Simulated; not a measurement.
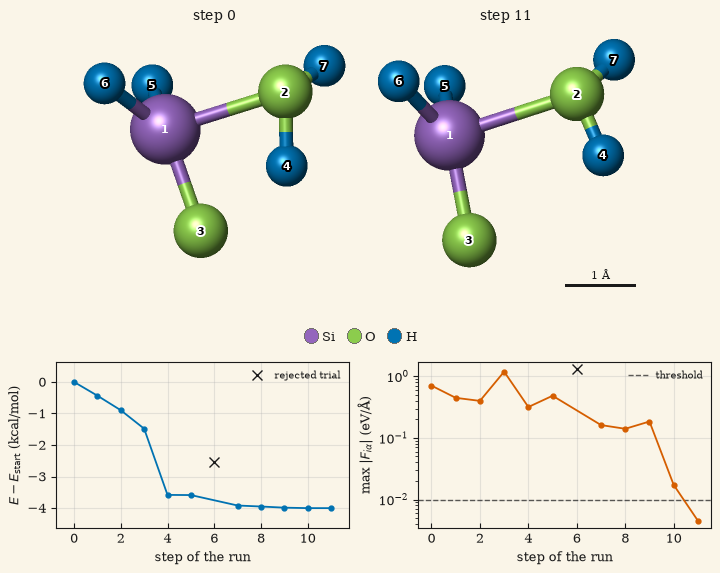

First and last geometry of a relaxation of SiH4O2, with the history of the run. A ball-and-stick model, seen at a tilt.

The calculation used RKS BHLYP-D4/def2-SVPD.

The input:
```yaml
crystal:
  periodic: [false, false, false]
  atoms:
    - {symbol: Si, position_ang: [-0.218153, -0.164053, 0.706494]}
    - {symbol: O, position_ang: [0.451331, 0.591281, -0.873193]}
    - {symbol: O, position_ang: [0.577816, -1.447069, 0.321781]}
    - {symbol: H, position_ang: [0.815847, -0.411675, -0.847674]}
    - {symbol: H, position_ang: [-1.692679, -0.055579, 0.529129]}
    - {symbol: H, position_ang: [0.229392, 0.767666, 1.769666]}
    - {symbol: H, position_ang: [-0.163554, 0.719430, -1.606204]}
basis:
  gaussian: {orbitals: def2-SVPD}
hamiltonian: {xc: {name: BHLYP}, dispersion: d4}
relax: {f_tol: 0.01, max_steps: 60, escape_saddle: false}
```

Launched with:
```bash
dft run in.yaml --threads 2 --pin off --events-out ev --progress --plain --max-ram 4352MiB
```

Question: Read the history and describe the run.

Answer: It converged. The atom that moves furthest after the best rigid fit is H4 (0.41 Å). By element the largest moves are H 0.41 Å, O 0.36 Å, Si 0.13 Å. Some distances before and after: Si1–H4 1.883 → 2.308 Å, Si1–O2 1.875 → 1.988 Å, O2–H4 1.067 → 0.967 Å, Si1–O3 1.558 → 1.541 Å. Bond angles that change, for instance: Si1–O2–H4 73.9° → 96.6°, O2–Si1–O3 86.6° → 95.9°, O2–Si1–H5 102.9° → 96.2°. Over 10 accepted moves (11 points after the start) the energy falls by 4.00 kcal/mol. The largest force component goes from 0.71 to 0.0045 eV/Å. The line search rejected the trial step at point 6 of the run, counted from 0. The run took 20 s on 2 threads of Arm Neoverse V1, on a shared host.

| step | E − E(0), kcal/mol | largest force component, eV/Å | note |
| --- | --- | --- | --- |
| 0 | 0.00 | 0.7056 |  |
| 1 | -0.44 | 0.4474 |  |
| 2 | -0.90 | 0.3990 |  |
| 3 | -1.48 | 1.1900 |  |
| 4 | -3.58 | 0.3174 |  |
| 5 | -3.59 | 0.4835 |  |
| 6 | -2.55 | 1.2986 | rejected |
| 7 | -3.92 | 0.1616 |  |
| 8 | -3.95 | 0.1406 |  |
| 9 | -3.99 | 0.1846 |  |
| 10 | -4.00 | 0.0172 |  |
| 11 | -4.00 | 0.0045 |  |
